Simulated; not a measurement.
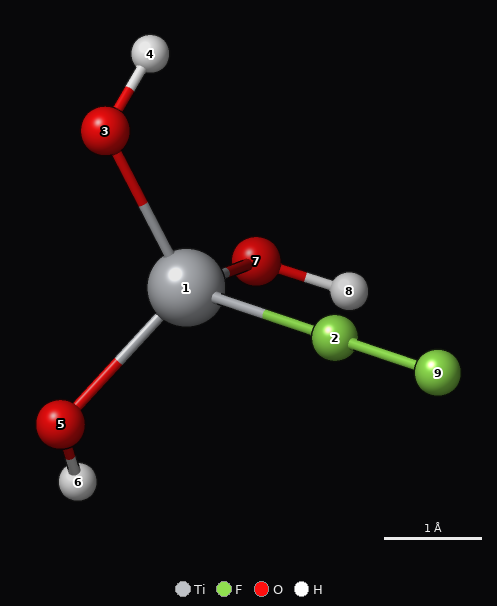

The input geometry (ball-and-stick view, seen at a tilt; atoms are numbered from 1 in the order of the input). Sticks mark near contacts. Bond lengths as drawn: F–F 1.44 Å, F–Ti 2.08 Å, H–O 1.01 Å and O–Ti 1.92 Å.

# Geometry relaxation, with input and output: TiH$_{3}$O$_{3}$F$_{2}$

The run: geometry relaxation of TiH$_{3}$O$_{3}$F$_{2}$, multiplicity 2. Method and program: UKS PBE/def2-SVP.

The input holds or restrains some coordinates. It belongs to a series of runs on one base structure; here: pulled along the bonds that form and break, towards end B. Figures and captions count atoms from 1; the log counts them from 0 in places.

The input:
```yaml
crystal:
  periodic: [false, false, false]
  atoms:
    - { symbol: Ti, position_ang: [0.0, 0.0, 0.0] }
    - { symbol: F, position_ang: [0.0, 0.0, 2.08] }
    - { symbol: O, position_ang: [1.8106, 0.0, -0.6394] }
    - { symbol: H, position_ang: [2.1269, -0.9521, -0.756] }
    - { symbol: O, position_ang: [-0.9043, 1.5667, -0.6394] }
    - { symbol: H, position_ang: [-1.8621, 1.336, -0.8617] }
    - { symbol: O, position_ang: [-0.9043, -1.5667, -0.6394] }
    - { symbol: H, position_ang: [-1.359, -2.0324, 0.133] }
    - { symbol: F, position_ang: [0.0, 0.0, 3.52] }
magnetization:
  spin_polarized: true
  initial_magnetization: 1
basis:
  gaussian: { orbitals: def2-SVP }
hamiltonian:
  xc: pbe
relax:
  f_tol: 0.15
  max_steps: 25
  restrain:
    - { distance: [1, 8], at: 1.14, k: 30.0 }
    - { distance: [0, 1], at: 3.03, k: 30.0 }
```

Run as:
```bash
dft run input.yaml --threads 4 --pin off --max-ram 5120MiB --backend cpu --events-out ev --progress --plain --runs-dir out
```

What the program printed:
```
The last accepted step is kept in [file] (removed where the run ends without a failure and the disk answers)
Engine: dft, aarch64-unknown-linux-gnu
Functional definition: PBE
  parameter kappa = 0.804
  parameter beta = 0.06672455060314922
  exchange = pbe_x(kappa = kappa, mu = beta*pi^2/3)
  correlation = pbe_c(beta = beta)
1279 factors; their error is unknown
mean field evaluation 1: about -34689.7137 eV, gradient 7.3e1 eV
mean field evaluation 2: about -34048.8158 eV, gradient 3.2e2 eV
mean field evaluation 4: about -34395.5510 eV, gradient 2.7e2 eV
mean field evaluation 8: about -34698.7467 eV, gradient 4.9e1 eV
mean field evaluation 16: about -34709.8273 eV, gradient 1.9e-5 eV
mean field -34709.82726364 eV, -1275.5626247729 hartree, gradient 1.9e-5 eV, S^2 0.753139; 2 other end points of the search recorded, 0 dependent functions left out
the calculation of the forces begins
reference -34709.82737516 eV, -1275.5626288712 hartree; 34, 33 occupied and 82, 83 virtual orbitals, 1279 factors
relax step   1: F+E_penalty+E_count = -34709.82726364 eV  Δ(F+E_penalty+E_count) = +0.000e0 eV  max|allowed force component| = 1.082e1 eV/Å  E_restraint = 14.88750000 eV  max|allowed force component, restraints' pulls added| = 2.945e1 eV/Å  Δτ_max = 0.0000 Å  (88 SCF iters, accepted)
  distance F 1 - F 8 = 1.4400 Å
  distance Ti 0 - F 1 = 2.0800 Å
these checks for a lower state are left out or cut short: starts, cluster_reference, orbital_swaps, neighbouring_geometries, increment
1279 factors; their error is unknown
mean field evaluation 32: about -34709.2952 eV, gradient 1.7e-5 eV
mean field -34709.29518861 eV, -1275.5430713762 hartree, gradient 1.7e-5 eV, S^2 0.753973; 0 other end points of the search recorded, 0 dependent functions left out
[... from here on the field's lines of each further geometry are left out, up to the last ...]
relax step   2: F+E_penalty+E_count = -34709.29518861 eV  Δ(F+E_penalty+E_count) = +5.321e-1 eV  max|allowed force component| = 9.390e0 eV/Å  E_restraint = 6.80737985 eV  max|allowed force component, restraints' pulls added| = 1.859e1 eV/Å  Δτ_max = 0.1964 Å  (46 SCF iters, accepted)
relax step   3: F+E_penalty+E_count = -34708.56171461 eV  Δ(F+E_penalty+E_count) = +7.335e-1 eV  max|allowed force component| = 9.124e0 eV/Å  E_restraint = 1.72242309 eV  max|allowed force component, restraints' pulls added| = 8.294e0 eV/Å  Δτ_max = 0.1966 Å  (45 SCF iters, accepted)
relax step   4: F+E_penalty+E_count = -34708.83334759 eV  Δ(F+E_penalty+E_count) = -2.716e-1 eV  max|allowed force component| = 5.981e0 eV/Å  E_restraint = 0.77159092 eV  max|allowed force component, restraints' pulls added| = 1.245e0 eV/Å  Δτ_max = 0.1924 Å  (45 SCF iters, accepted)
relax step   5: F+E_penalty+E_count = -34709.02074623 eV  Δ(F+E_penalty+E_count) = -1.874e-1 eV  max|allowed force component| = 5.548e0 eV/Å  E_restraint = 0.95220478 eV  max|allowed force component, restraints' pulls added| = 2.649e0 eV/Å  Δτ_max = 0.1950 Å  (45 SCF iters, accepted)
relax step   6: F+E_penalty+E_count = -34708.87305614 eV  Δ(F+E_penalty+E_count) = +1.477e-1 eV  max|allowed force component| = 6.223e0 eV/Å  E_restraint = 0.74262503 eV  max|allowed force component, restraints' pulls added| = 7.496e-1 eV/Å  Δτ_max = 0.1661 Å  (46 SCF iters, accepted)
relax step   7: F+E_penalty+E_count = -34708.85791154 eV  Δ(F+E_penalty+E_count) = +1.514e-2 eV  max|allowed force component| = 6.660e0 eV/Å  E_restraint = 0.66109077 eV  max|allowed force component, restraints' pulls added| = 5.306e-1 eV/Å  Δτ_max = 0.1624 Å  (46 SCF iters, accepted)
relax step   8: F+E_penalty+E_count = -34708.88923822 eV  Δ(F+E_penalty+E_count) = -3.133e-2 eV  max|allowed force component| = 6.408e0 eV/Å  E_restraint = 0.66138265 eV  max|allowed force component, restraints' pulls added| = 2.355e-1 eV/Å  Δτ_max = 0.1045 Å  (45 SCF iters, accepted)
relax step   9: F+E_penalty+E_count = -34708.97418033 eV  Δ(F+E_penalty+E_count) = -8.494e-2 eV  max|allowed force component| = 6.013e0 eV/Å  E_restraint = 0.74113994 eV  max|allowed force component, restraints' pulls added| = 1.008e0 eV/Å  Δτ_max = 0.1971 Å  (44 SCF iters, accepted)
relax step  10: F+E_penalty+E_count = -34708.86231234 eV  Δ(F+E_penalty+E_count) = +1.119e-1 eV  max|allowed force component| = 6.803e0 eV/Å  E_restraint = 0.62121579 eV  max|allowed force component, restraints' pulls added| = 4.736e-1 eV/Å  Δτ_max = 0.2000 Å  (46 SCF iters, accepted)
relax step  11: F+E_penalty+E_count = -34708.91550254 eV  Δ(F+E_penalty+E_count) = -5.319e-2 eV  max|allowed force component| = 6.298e0 eV/Å  E_restraint = 0.66483178 eV  max|allowed force component, restraints' pulls added| = 3.412e-1 eV/Å  Δτ_max = 0.1316 Å  (38 SCF iters, accepted)
relax step  12: F+E_penalty+E_count = -34708.93000911 eV  Δ(F+E_penalty+E_count) = -1.451e-2 eV  max|allowed force component| = 6.448e0 eV/Å  E_restraint = 0.67243040 eV  max|allowed force component, restraints' pulls added| = 2.971e-1 eV/Å  Δτ_max = 0.1168 Å  (38 SCF iters, accepted)
relax step  13: F+E_penalty+E_count = -34708.92437585 eV  Δ(F+E_penalty+E_count) = +5.633e-3 eV  max|allowed force component| = 6.461e0 eV/Å  E_restraint = 0.66842586 eV  max|allowed force component, restraints' pulls added| = 3.565e-1 eV/Å  Δτ_max = 0.0771 Å  (37 SCF iters, rejected (line search))
the calculation of the forces begins
reference -34708.92071350 eV, -1275.5293096696 hartree; 34, 33 occupied and 82, 83 virtual orbitals, 1279 factors
relax step  14: F+E_penalty+E_count = -34708.92062547 eV  Δ(F+E_penalty+E_count) = +9.384e-3 eV  max|allowed force component| = 6.547e0 eV/Å  E_restraint = 0.65953674 eV  max|allowed force component, restraints' pulls added| = 1.083e-1 eV/Å  Δτ_max = 0.0376 Å  (37 SCF iters, accepted)
  distance F 1 - F 8 = 1.3492 Å
  distance Ti 0 - F 1 = 3.0160 Å
1279 factors; their error is unknown
mean field evaluation 128: about -34708.9686 eV, gradient 9.3e-2 eV
mean field evaluation 160: about -34708.7682 eV, gradient 5.3e0 eV
```

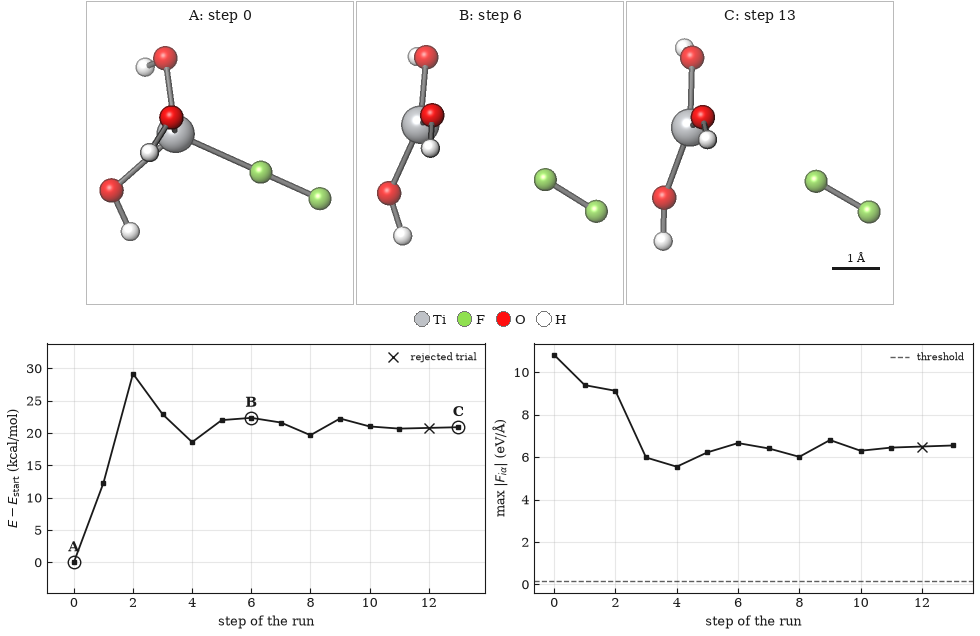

Frames of the restrained relaxation (ball-and-stick view, seen at a tilt) above the curves, on which the letters mark them (the first geometry is step 0 here and step 1 in the log).

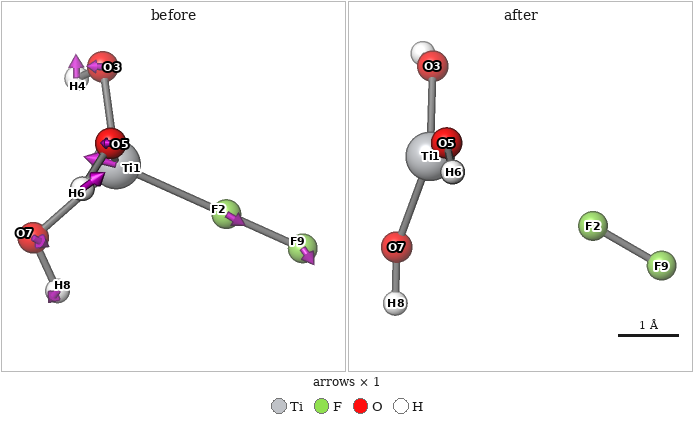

Before (left) and after (right) the restrained relaxation, at one scale (ball-and-stick view, seen at a tilt). The pink arrows give the displacements, at true length. The largest move after the best rigid fit is that of Ti1, 0.57 Å. Largest moves by element: Ti 0.57 Å, H 0.56 Å, F 0.38 Å, O 0.37 Å. Among the contacts that change: Ti1–F2 2.080 → 3.016 Å, Ti1–O7 1.919 → 1.778 Å, Ti1–O5 1.919 → 1.794 Å, Ti1–O3 1.920 → 1.800 Å. Bonds break: Ti1–F2 (2.08 → 3.02 Å). Among the angles that change: Ti1–O7–H8 109.5° → 159.3°, Ti1–O5–H6 109.5° → 142.7°, Ti1–O3–H4 109.5° → 134.4°. Over 13 geometry steps the energy rises by 20.9 kcal/mol. Largest force component: 11 eV/Å at the start, 6.5 eV/Å at the end. The line search rejected the trial step at point 12 (counted from 0) and went back. (Atoms are counted from 1 in the order of the input.)

```
mean field -34708.92062547 eV, -1275.5293064347 hartree, gradient 2.1e-5 eV, S^2 0.753252; 4 other end points of the search recorded, 0 dependent functions left out
the calculation of the forces begins
reference -34708.92071350 eV, -1275.5293096696 hartree; 34, 33 occupied and 82, 83 virtual orbitals, 1279 factors
Total energy: -34708.92071350 eV, -1275.5293096696 hartree
Atom 0 at    -0.026798    -0.125549    -0.557416 Å, force    -0.053895    -0.007300     0.396062 eV/Å
Atom 1 at    -0.088587     0.028091     2.454050 Å, force     0.694557     0.142093    -6.546967 eV/Å
Atom 2 at     1.738148    -0.073233    -0.906427 Å, force     0.019505     0.019403    -0.004106 eV/Å
Atom 3 at     2.445933    -0.738580    -0.935408 Å, force    -0.004523    -0.009167     0.001890 eV/Å
Atom 4 at    -0.886992     1.431567    -0.786119 Å, force    -0.036096     0.033475     0.018951 eV/Å
Atom 5 at    -1.754720     1.857242    -0.685920 Å, force     0.050166    -0.040569    -0.015976 eV/Å
Atom 6 at    -0.847899    -1.679969    -0.292083 Å, force    -0.030497    -0.013356     0.075674 eV/Å
Atom 7 at    -1.434551    -2.339364     0.111815 Å, force     0.038507     0.037136    -0.067352 eV/Å
Atom 8 at    -0.236734    -0.008707     3.794608 Å, force    -0.677725    -0.161715     6.141826 eV/Å
Dipole moment:    -0.289068    -0.372474    -0.333101 e Å
```

Trajectory as extended XYZ (Å, eV, eV/Å), 12 of the 14 frames kept, from step=1 to step=14:
```
9
Properties=species:S:1:pos:R:3:forces:R:3 step=1 energy=-34709.82726
Ti    0.0000    0.0000    0.0000    0.2076   0.2364  -0.9490
F     0.0000    0.0000    2.0800    0.0136   0.0538 -10.8189
O     1.8106    0.0000   -0.6394   -1.9471  -1.3088   0.8176
H     2.1269   -0.9521   -0.7560   -0.2847   1.2461   0.0422
O    -0.9043    1.5667   -0.6394   -0.1648  -2.3719   0.6783
H    -1.8621    1.3360   -0.8617    1.2064   0.4338   0.1746
O    -0.9043   -1.5667   -0.6394    0.5240   1.3682   2.0877
H    -1.3590   -2.0324    0.1330    0.4805   0.4070  -1.0413
F     0.0000    0.0000    3.5200   -0.0354  -0.0646   9.0089
9
Properties=species:S:1:pos:R:3:forces:R:3 step=2 energy=-34709.29519
Ti    0.0009    0.0005   -0.1964    0.0838   0.0413   0.2129
F     0.0002    0.0009    2.2070    0.0059   0.0269  -9.3899
O     1.8043   -0.0082   -0.6407   -1.1121  -0.8627   0.2662
H     2.1258   -0.9443   -0.7565   -0.0353   0.7927  -0.0107
O    -0.9083    1.5565   -0.6413   -0.1723  -1.4212   0.1335
H    -1.8552    1.3399   -0.8617    0.6574   0.4171   0.0922
O    -0.9051   -1.5658   -0.6353    0.2684   0.7787   1.2074
H    -1.3542   -2.0269    0.1280    0.3342   0.2829  -0.7225
F    -0.0006   -0.0010    3.5941   -0.0300  -0.0558   8.2107
9
Properties=species:S:1:pos:R:3:forces:R:3 step=3 energy=-34708.56172
Ti    0.0009   -0.0012   -0.3929   -0.0581  -0.1880   0.4035
F    -0.0002    0.0006    2.3471   -0.0180  -0.0188  -9.1243
O     1.7975   -0.0178   -0.6446   -0.1165  -0.3886  -0.0432
H     2.1302   -0.9363   -0.7579    0.2036   0.3157  -0.0046
O    -0.9125    1.5448   -0.6481   -0.2473  -0.2938  -0.1333
H    -1.8519    1.3490   -0.8613    0.1132   0.3657   0.0532
O    -0.9051   -1.5632   -0.6289   -0.0237   0.1122   0.5981
H    -1.3501   -2.0227    0.1210    0.1540   0.1150  -0.4319
F    -0.0010   -0.0018    3.6625   -0.0072  -0.0194   8.6825
9
Properties=species:S:1:pos:R:3:forces:R:3 step=5 energy=-34709.02075
Ti   -0.0102   -0.0382   -0.5687    0.1246   0.1766   0.5034
F     0.0089    0.0398    2.4361    0.2380   0.4217  -5.5480
O     1.7919   -0.0244   -0.7685   -0.3183  -0.1237  -0.0101
H     2.2454   -0.8885   -0.7365    0.2068   0.0584  -0.0235
O    -0.9027    1.5255   -0.7980    0.1899  -0.3575   0.0034
H    -1.8743    1.4655   -0.7852   -0.1985   0.2317  -0.0173
O    -0.9020   -1.6029   -0.5679    0.0852   0.1917   0.2455
H    -1.3792   -2.0272    0.1679   -0.0474  -0.1112  -0.1041
F    -0.0700   -0.0981    3.8178   -0.2802  -0.4878   4.9507
9
Properties=species:S:1:pos:R:3:forces:R:3 step=6 energy=-34708.87306
Ti    0.0053   -0.0244   -0.5838   -0.0102  -0.0326   0.3922
F    -0.0109    0.0585    2.4304    0.5848   1.1492  -6.2227
O     1.7992   -0.0191   -0.8353   -0.1770  -0.1722   0.0303
H     2.2629   -0.8769   -0.7690    0.1630   0.1159  -0.0427
O    -0.8916    1.5284   -0.8490   -0.1028  -0.2594   0.0371
H    -1.8668    1.4822   -0.7875    0.0545   0.2293  -0.0391
O    -0.8871   -1.5909   -0.4643    0.1143   0.2547   0.2466
H    -1.3492   -1.9797    0.3009   -0.0147  -0.0753  -0.1275
F    -0.1540   -0.2267    3.7546   -0.6119  -1.2095   5.7259
9
Properties=species:S:1:pos:R:3:forces:R:3 step=7 energy=-34708.85791
Ti   -0.0131   -0.0548   -0.5904    0.0712  -0.0281   0.3467
F    -0.0464    0.0282    2.4293    0.4335   0.6631  -6.6603
O     1.7750   -0.0534   -0.8313    0.0789  -0.0874  -0.0203
H     2.3388   -0.8518   -0.7995   -0.0470   0.1792  -0.0161
O    -0.9032    1.5008   -0.8340   -0.5009  -0.0196   0.0874
H    -1.8734    1.6354   -0.7340    0.5176   0.0265  -0.0767
O    -0.8268   -1.6414   -0.4354   -0.3549  -0.1667   0.5306
H    -1.3999   -2.0865    0.2257    0.2513   0.1332  -0.4092
F    -0.1433   -0.1251    3.7668   -0.4496  -0.7002   6.2179
9
Properties=species:S:1:pos:R:3:forces:R:3 step=8 energy=-34708.88924
Ti   -0.0200   -0.1041   -0.6481   -0.0137   0.0678   0.4776
F    -0.0879    0.0632    2.3685    0.3145   0.6805  -6.4085
O     1.7698   -0.0628   -0.8479    0.0649   0.0026  -0.0643
H     2.4048   -0.8001   -0.7955   -0.0169   0.0654   0.0065
O    -0.8977    1.4696   -0.7709   -0.0354  -0.0995  -0.0718
H    -1.8371    1.6998   -0.6601    0.0817   0.0476   0.0188
O    -0.8181   -1.6761   -0.3686   -0.1771  -0.0374   0.1692
H    -1.4493   -2.1349    0.2135    0.0952   0.0026  -0.1418
F    -0.1567   -0.1032    3.7062   -0.3131  -0.7297   6.0142
9
Properties=species:S:1:pos:R:3:forces:R:3 step=9 energy=-34708.97418
Ti   -0.0153   -0.1126   -0.6517   -0.1256  -0.2798   0.5782
F    -0.1015   -0.1334    2.3649    0.5673  -0.3450  -6.0128
O     1.7634   -0.0428   -0.9353    0.1306  -0.1662   0.0074
H     2.4530   -0.7306   -0.8440   -0.1809   0.1793  -0.0319
O    -0.8819    1.4560   -0.8224   -0.3050   0.0121   0.0240
H    -1.7950    1.7694   -0.6605    0.3358  -0.0802  -0.0491
O    -0.8100   -1.6755   -0.2567    0.1861   0.3950  -0.1747
H    -1.4673   -2.1350    0.2856   -0.0457  -0.0765   0.0563
F    -0.2376   -0.0441    3.7171   -0.5626   0.3614   5.6026
9
Properties=species:S:1:pos:R:3:forces:R:3 step=10 energy=-34708.86231
Ti   -0.0336   -0.1568   -0.6248    0.0096   0.1777   0.2910
F    -0.1730   -0.0346    2.3853    0.4289  -0.2674  -6.8033
O     1.7245   -0.0462   -0.9603    0.2708  -0.1079   0.0180
H     2.4447   -0.6959   -0.8928    0.0228   0.0002  -0.0358
O    -0.8578    1.4141   -0.8226   -0.2339   0.2553   0.0884
H    -1.6807    1.8543   -0.5506    0.0220  -0.0262  -0.0745
O    -0.8476   -1.6888   -0.2750   -0.3007  -0.4736   0.2725
H    -1.4154   -2.3140    0.2132    0.1769   0.1834  -0.1844
F    -0.2534    0.0194    3.7248   -0.3964   0.2586   6.4282
9
Properties=species:S:1:pos:R:3:forces:R:3 step=12 energy=-34708.93001
Ti   -0.0273   -0.1208   -0.5549   -0.0499  -0.0443   0.3758
F    -0.0686    0.0266    2.4602    0.9031   0.2268  -6.4485
O     1.7369   -0.0743   -0.9146   -0.0054   0.0087   0.0021
H     2.4447   -0.7404   -0.9494   -0.0345   0.0114   0.0050
O    -0.8909    1.4344   -0.7994    0.2433  -0.1331   0.0145
H    -1.7512    1.8609   -0.6910   -0.2001   0.0807   0.0083
O    -0.8453   -1.6798   -0.2861    0.2151   0.2971  -0.0737
H    -1.4222   -2.3258    0.1368   -0.1766  -0.2024   0.0818
F    -0.2682   -0.0293    3.7956   -0.8949  -0.2449   6.0347
9
Properties=species:S:1:pos:R:3:forces:R:3 step=13 energy=-34708.92438 accepted=F
Ti   -0.0309   -0.1275   -0.5479   -0.0516  -0.0227   0.3856
F    -0.0192    0.0314    2.4666    1.1086   0.0010  -6.4614
O     1.7337   -0.0786   -0.8971    0.0736  -0.0173  -0.0089
H     2.4456   -0.7415   -0.9288   -0.0640   0.0394   0.0011
O    -0.8947    1.4278   -0.7778   -0.2896   0.1716   0.0711
H    -1.7629    1.8662   -0.6751    0.3246  -0.1884  -0.0553
O    -0.8534   -1.6857   -0.3118   -0.2962  -0.3197   0.2722
H    -1.4425   -2.3667    0.0746    0.3108   0.3565  -0.2500
F    -0.2678    0.0261    3.7943   -1.1162  -0.0203   6.0458
9
Properties=species:S:1:pos:R:3:forces:R:3 step=14 energy=-34708.92062
Ti   -0.0268   -0.1255   -0.5574   -0.0539  -0.0073   0.3961
F    -0.0886    0.0281    2.4541    0.6946   0.1421  -6.5470
O     1.7381   -0.0732   -0.9064    0.0195   0.0194  -0.0041
H     2.4459   -0.7386   -0.9354   -0.0045  -0.0092   0.0019
O    -0.8870    1.4316   -0.7861   -0.0361   0.0335   0.0190
H    -1.7547    1.8572   -0.6859    0.0502  -0.0406  -0.0160
O    -0.8479   -1.6800   -0.2921   -0.0305  -0.0134   0.0757
H    -1.4346   -2.3394    0.1118    0.0385   0.0371  -0.0674
F    -0.2367   -0.0087    3.7946   -0.6777  -0.1617   6.1418
```

Summary:

| quantity | value |
| --- | --- |
| outcome | converged under the restraints of the input |
| total energy | −34708.9207 eV |
| mean-field energy | −34708.9207 eV |
| ⟨S²⟩ | 0.753 |
| largest force (length of the vector) at the end, held atoms and coordinates included | 6.585 eV/Å |
| hardware | 4 threads of Arm Neoverse V1, 24 GiB of memory available, shared host |
| wall time | 46 s (CPU time 2.9 min) |
| peak memory | 0.23 GiB |
